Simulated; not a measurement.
# Band structures of Zr₂CO₂ and Hf₂CO₂

Zr₂CO₂ and Hf₂CO₂ in single layers of one structure, both computed with PBE. They differ in one element alone, Zr and Hf, which stand in one column of the periodic table. Each panel has its zero at its own valence-band top.

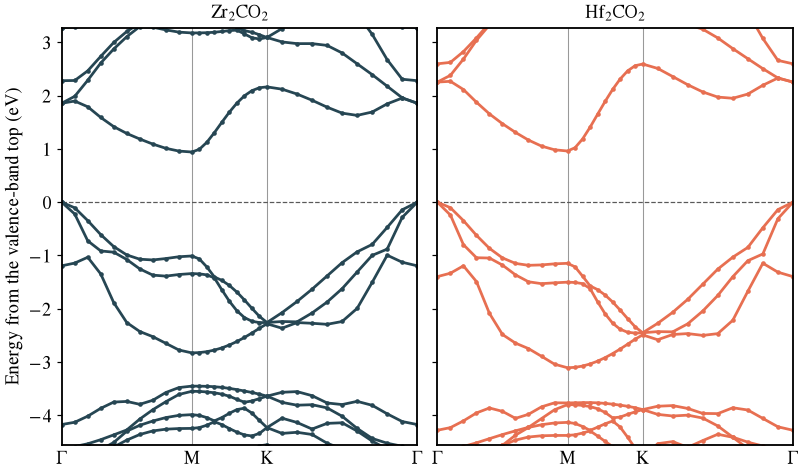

| compound | a (Å) | gap on the path (eV) | kind | valence top | conduction bottom |
| --- | --- | --- | --- | --- | --- |
| Zr₂CO₂ | 3.29 | 0.94 | indirect | Γ | M |
| Hf₂CO₂ | 3.26 | 0.96 | indirect | Γ | M |

From Zr₂CO₂ to Hf₂CO₂ the gap rises, from 0.94 to 0.96 eV. Both gaps are indirect on this path. Spin–orbit coupling is left out, which matters most for the heaviest of them.

Measured cost of the runs behind these results (SCF and bands, PBE, 5 atoms, k-mesh 6×6×1, cutoff 420 eV), on shared hosts:

| formula | hardware | wall time |
| --- | --- | --- |
| Zr2CO2 | 4 threads of Arm Neoverse V1 | 2.8 s |
| Hf2CO2 | 4 threads of Arm Neoverse V2 | 3.7 s |
